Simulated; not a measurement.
# Nudged elastic band, with input and output: GeHF₃

System: GeHF₃.
Method: RKS PBE0/def2-SVP.

It belongs to a series of runs on one base structure; here: band between the two ends. Figures and captions count atoms from 1; the log counts them from 0 in places.

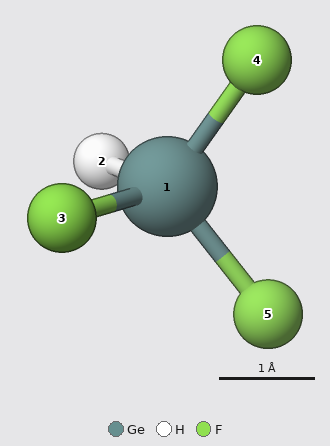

Fig. 1: The structure as given in the input (ball-and-stick view, seen at a tilt; atoms are numbered from 1 in the order of the input). Sticks mark near contacts.

Input:
```yaml
crystal:
  periodic: [false, false, false]
  atoms:
    - { symbol: Ge, position_ang: [0.235463, 0.0, 0.256764] }
    - { symbol: H, position_ang: [0.180399, 0.0, 1.772344] }
    - { symbol: F, position_ang: [1.842317, 0.0, -0.337185] }
    - { symbol: F, position_ang: [-0.53239, 1.37192, -0.423611] }
    - { symbol: F, position_ang: [-0.53239, -1.37192, -0.423611] }
basis:
  gaussian: { orbitals: def2-SVP }
hamiltonian:
  xc: pbe0
neb:
  order_check: false
  images: 7
  f_tol: 0.05
  max_iterations: 60
  final_atoms:
    - { symbol: Ge, position_ang: [-0.65151049, 0.5766939, 0.70565905] }
    - { symbol: H, position_ang: [1.18885502, -0.778722, 0.2721192] }
    - { symbol: F, position_ang: [1.60490339, -0.00518301, 0.63775172] }
    - { symbol: F, position_ang: [-0.5198194, 1.32815747, -0.86580631] }
    - { symbol: F, position_ang: [-0.42902951, -1.12094636, 0.09497734] }
  initial_path:
    images:
      - { positions_ang: [[0.235463, 0.0, 0.256764], [0.180399, 0.0, 1.772344], [1.842317, 0.0, -0.337185], [-0.53239, 1.37192, -0.423611], [-0.53239, -1.37192, -0.423611]] }
      - { positions_ang: [[0.17649067, 0.0, 0.19272396], [0.37726425, 0.0, 1.69382345], [1.83479772, 0.0, -0.12803246], [-0.59757682, 1.371665, -0.45690698], [-0.59757682, -1.371665, -0.45690698]] }
      - { positions_ang: [[0.11751834, 0.0, 0.12868392], [0.57412951, 0.0, 1.6153029], [1.82727845, 0.0, 0.08112008], [-0.66276365, 1.37141, -0.49020295], [-0.66276365, -1.37141, -0.49020295]] }
      - { positions_ang: [[0.05854601, 0.0, 0.06464388], [0.77099476, 0.0, 1.53678236], [1.81975917, 0.0, 0.29027261], [-0.72795047, 1.371155, -0.52349893], [-0.72795047, -1.371155, -0.52349893]] }
      - { positions_ang: [[-0.00042632, 0.0, 0.00060384], [0.96786001, 0.0, 1.45826181], [1.8122399, 0.0, 0.49942515], [-0.7931373, 1.3709, -0.5567949], [-0.7931373, -1.3709, -0.5567949]] }
      - { positions_ang: [[-0.16319736, 0.14417348, 0.17686764], [1.02310876, -0.1946805, 1.16172616], [1.76040577, -0.00129575, 0.5340068], [-0.72480782, 1.36021437, -0.63404775], [-0.70211035, -1.30841159, -0.39385184]] }
      - { positions_ang: [[-0.3259684, 0.28834695, 0.35313144], [1.07835751, -0.389361, 0.8651905], [1.70857164, -0.00259151, 0.56858844], [-0.65647835, 1.34952874, -0.71130061], [-0.6110834, -1.24592318, -0.23090878]] }
      - { positions_ang: [[-0.48873945, 0.43252043, 0.52939525], [1.13360627, -0.5840415, 0.56865485], [1.65673752, -0.00388726, 0.60317008], [-0.58814888, 1.3388431, -0.78855346], [-0.52005646, -1.18343477, -0.06796572]] }
      - { positions_ang: [[-0.65151049, 0.5766939, 0.70565905], [1.18885502, -0.778722, 0.2721192], [1.60490339, -0.00518301, 0.63775172], [-0.5198194, 1.32815747, -0.86580631], [-0.42902951, -1.12094636, 0.09497734]] }
```

Hardware: 2 threads of Arm Neoverse V2, 24 GiB of memory available, shared host.

Run as:
```bash
dft run input.yaml --threads 2 --pin off --max-ram 3072MiB --backend cpu --events-out ev --progress --plain --runs-dir out
```

What the program printed:
```
Engine: dft, aarch64-unknown-linux-gnu
Functional definition: PBE0
  parameter a = 0.25
  parameter kappa = 0.804
  parameter beta = 0.06672455060314922
  exchange = (1 - a)*pbe_x(kappa = kappa, mu = beta*pi^2/3) + a*exact_x
  correlation = pbe_c(beta = beta)
807 factors; integrals over basis functions are off by at most 3.6e-4 eV
mean field evaluation 1: about -64655.4420 eV, gradient 5.1e1 eV
mean field evaluation 2: about -64649.1203 eV, gradient 8.4e1 eV
mean field evaluation 4: about -64659.4552 eV, gradient 3.1e-1 eV
mean field evaluation 8: about -64659.4705 eV, gradient 4.9e-3 eV
mean field -64659.47048231 eV, -2376.1917124618 hartree, gradient 4.7e-5 eV, S^2 0.000000; 0 other end points of the search recorded, 0 dependent functions left out
the calculation of the forces begins
reference -64659.47050216 eV, -2376.1917131912 hartree; 30, 30 occupied and 49, 49 virtual orbitals, 807 factors
809 factors; integrals over basis functions are off by at most 8.5e-4 eV
mean field evaluation 16: about -64646.5786 eV, gradient 8.9e1 eV
mean field -64658.86949411 eV, -2376.1696265526 hartree, gradient 2.6e-5 eV, S^2 0.000000; 0 other end points of the search recorded, 0 dependent functions left out
[... from here on the field's lines of each further geometry are left out, up to the last ...]
NEB iter   1: max|band force component| = 1.283e1 eV/Å  barrier→ = 4.4951 eV  barrier← = 3.8941 eV  Δτ_max = 0.1949 Å  (230 SCF iters)
NEB iter   2: max|band force component| = 3.341e0 eV/Å  barrier→ = 2.7692 eV  barrier← = 2.1682 eV  Δτ_max = 0.1974 Å  (226 SCF iters)
NEB iter   3: max|band force component| = 1.929e0 eV/Å  barrier→ = 2.4995 eV  barrier← = 1.8985 eV  Δτ_max = 0.1972 Å  (218 SCF iters)
NEB iter   4: max|band force component| = 1.335e0 eV/Å  barrier→ = 2.3921 eV  barrier← = 1.7911 eV  Δτ_max = 0.1972 Å  (226 SCF iters)
NEB iter   5: max|band force component| = 1.114e1 eV/Å  barrier→ = 2.6879 eV  barrier← = 2.0870 eV  Δτ_max = 0.1014 Å  (213 SCF iters)
NEB iter   6: max|band force component| = 1.504e0 eV/Å  barrier→ = 2.4821 eV  barrier← = 1.8811 eV  Δτ_max = 0.1944 Å  (212 SCF iters)
NEB iter   7: max|band force component| = 7.700e-1 eV/Å  barrier→ = 2.1652 eV  barrier← = 1.5643 eV  Δτ_max = 0.1950 Å  (202 SCF iters)
NEB iter   8: max|band force component| = 6.163e-1 eV/Å  barrier→ = 2.0197 eV  barrier← = 1.4187 eV  Δτ_max = 0.0671 Å  (204 SCF iters)
NEB iter   9: max|band force component| = 1.693e0 eV/Å  barrier→ = 2.0647 eV  barrier← = 1.4637 eV  CI = image 2  Δτ_max = 0.1607 Å  (205 SCF iters)
NEB iter  10: max|band force component| = 3.603e0 eV/Å  barrier→ = 2.4716 eV  barrier← = 1.8706 eV  CI = image 2  Δτ_max = 0.0740 Å  (215 SCF iters)
NEB iter  11: max|band force component| = 6.757e-1 eV/Å  barrier→ = 2.4662 eV  barrier← = 1.8652 eV  CI = image 2  Δτ_max = 0.0226 Å  (205 SCF iters)
NEB iter  12: max|band force component| = 1.655e-1 eV/Å  barrier→ = 2.4645 eV  barrier← = 1.8635 eV  CI = image 2  Δτ_max = 0.0199 Å  (202 SCF iters)
the calculation of the forces begins
reference -64658.76455488 eV, -2376.1657701071 hartree; 30, 30 occupied and 49, 49 virtual orbitals, 809 factors
808 factors; integrals over basis functions are off by at most 9.7e-4 eV
mean field -64657.00608271 eV, -2376.1011474467 hartree, gradient 2.0e-5 eV, S^2 0.000000; 1 other end points of the search recorded, 0 dependent functions left out
the calculation of the forces begins
reference -64657.00610265 eV, -2376.1011481795 hartree; 30, 30 occupied and 49, 49 virtual orbitals, 808 factors
NEB iter  13: max|band force component| = 2.475e-2 eV/Å  barrier→ = 2.4644 eV  barrier← = 1.8634 eV  CI = image 2  Δτ_max = 0.0000 Å  (378 SCF iters)
```

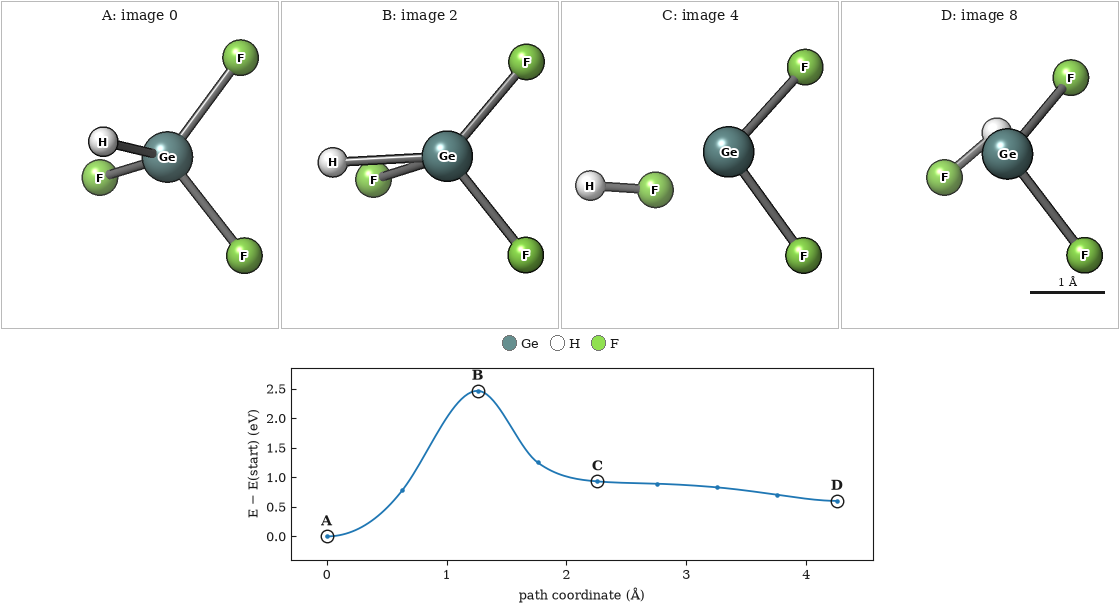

Fig. 2: Images of the last band (counted from 0; ball-and-stick, seen at a tilt) above the energy along the path; the line is a cubic interpolation that uses the forces. The highest image is number 2, 2.464 eV above the start and 1.863 eV above the end (the climbing image); the end lies 0.601 eV above the start. The path is 4.26 Å long. The band converged in 13 iterations.

```
Total energy: -64657.00610265 eV, -2376.1011481795 hartree
Atom 0 at    -0.207268     0.004500     0.345863 Å, force    -0.002330     0.014247     0.001247 eV/Å
Atom 1 at     0.965833     0.009227     1.454530 Å, force     0.001889    -0.007672    -0.006272 eV/Å
Atom 2 at     1.726431    -0.015780     0.336433 Å, force     0.002828    -0.004078     0.006006 eV/Å
Atom 3 at    -0.624768     1.340236    -0.660071 Å, force    -0.007020     0.002230    -0.002709 eV/Å
Atom 4 at    -0.666828    -1.338183    -0.632055 Å, force     0.004633    -0.004726     0.001727 eV/Å
Dipole moment:    -0.106641     0.004852     0.545761 e Å
this run last wrote the band of iteration 13 to [file]
```

The last band as extended XYZ (Å, eV, eV/Å):
```
5
Properties=species:S:1:pos:R:3:forces:R:3 image=0 energy=-64659.47048
Ge    0.2355    0.0000    0.2568    0.0014   0.0000  -0.0159
H     0.1804    0.0000    1.7723   -0.0004   0.0000   0.0072
F     1.8423    0.0000   -0.3372   -0.0043   0.0000   0.0028
F    -0.5324    1.3719   -0.4236    0.0016  -0.0029   0.0029
F    -0.5324   -1.3719   -0.4236    0.0016   0.0029   0.0029
5
Properties=species:S:1:pos:R:3:forces:R:3 image=1 energy=-64658.69325
Ge    0.0770   -0.0011    0.2652    1.2197   0.0001  -0.3525
H     0.5950    0.0040    1.6819   -1.5937  -0.0015   0.9830
F     1.7916   -0.0043    0.0185    0.2872  -0.0125  -1.3838
F    -0.6294    1.3274   -0.5619    0.0344  -0.0497   0.3688
F    -0.6407   -1.3261   -0.5589    0.0524   0.0636   0.3846
5
Properties=species:S:1:pos:R:3:forces:R:3 image=2 energy=-64657.00608
Ge   -0.2073    0.0045    0.3459   -0.0023   0.0142   0.0012
H     0.9658    0.0092    1.4545    0.0019  -0.0077  -0.0063
F     1.7264   -0.0158    0.3364    0.0028  -0.0041   0.0060
F    -0.6248    1.3402   -0.6601   -0.0070   0.0022  -0.0027
F    -0.6668   -1.3382   -0.6321    0.0046  -0.0047   0.0017
5
Properties=species:S:1:pos:R:3:forces:R:3 image=3 energy=-64658.21743
Ge   -0.5215    0.0217    0.3889   -1.0448   0.0378   0.1489
H     1.2831    0.0070    1.3605    1.0101  -0.0310  -0.2641
F     1.7257   -0.0265    0.5143    0.0015   0.0146   0.6052
F    -0.6106    1.3408   -0.7418    0.0155   0.0139  -0.2421
F    -0.6834   -1.3430   -0.6771    0.0177  -0.0353  -0.2479
5
Properties=species:S:1:pos:R:3:forces:R:3 image=4 energy=-64658.53966
Ge   -0.7757    0.0328    0.3624   -0.1174   0.0091  -0.0118
H     1.6637   -0.0139    1.4821    0.1726  -0.0039   0.0446
F     1.6161   -0.0405    0.5568   -0.0507   0.0014   0.0368
F    -0.6108    1.3316   -0.7993   -0.0036  -0.0129  -0.0321
F    -0.6999   -1.3100   -0.7573   -0.0009   0.0063  -0.0374
5
Properties=species:S:1:pos:R:3:forces:R:3 image=5 energy=-64658.57876
Ge   -0.8795    0.1997    0.3787   -0.0181   0.0186   0.0061
H     1.8531   -0.3802    1.3379    0.0181  -0.0447  -0.0125
F     1.5491    0.1151    0.6166   -0.0122   0.0360   0.0176
F    -0.5814    1.3359   -0.9187   -0.0033  -0.0009  -0.0179
F    -0.7479   -1.2706   -0.5697    0.0155  -0.0090   0.0068
5
Properties=species:S:1:pos:R:3:forces:R:3 image=6 energy=-64658.64023
Ge   -0.8620    0.4117    0.4712   -0.0134   0.0258  -0.0010
H     1.8016   -0.7221    0.9343   -0.0450  -0.0739  -0.1007
F     1.5588    0.1364    0.6831   -0.0140   0.0573   0.0805
F    -0.5342    1.3542   -0.9668    0.0000  -0.0065  -0.0272
F    -0.7707   -1.1801   -0.2770    0.0724  -0.0027   0.0484
5
Properties=species:S:1:pos:R:3:forces:R:3 image=7 energy=-64658.76454
Ge   -0.7755    0.5342    0.6027    0.0089   0.0215   0.0101
H     1.5565   -0.8436    0.5022   -0.1626  -0.0133  -0.1492
F     1.6044    0.0655    0.6958   -0.0078   0.0116   0.1038
F    -0.5508    1.3618   -0.9228    0.0127  -0.0205  -0.0264
F    -0.6411   -1.1179   -0.0332    0.1490   0.0006   0.0617
5
Properties=species:S:1:pos:R:3:forces:R:3 image=8 energy=-64658.86949
Ge   -0.6515    0.5767    0.7057   -0.0176  -0.0112   0.0055
H     1.1889   -0.7787    0.2721   -0.0109  -0.0179  -0.0078
F     1.6049   -0.0052    0.6378    0.0136   0.0113   0.0011
F    -0.5198    1.3282   -0.8658    0.0061   0.0012  -0.0053
F    -0.4290   -1.1209    0.0950    0.0088   0.0166   0.0065
```

Results in brief:

| quantity | value |
| --- | --- |
| outcome | converged |
| highest image above the start | 2.464 eV |
| highest image above the end | 1.863 eV |
| wall time | 2 min (CPU time 3.7 min) |
| peak memory | 0.16 GiB |

Whether the highest image is a saddle point, and of what order, was not checked.
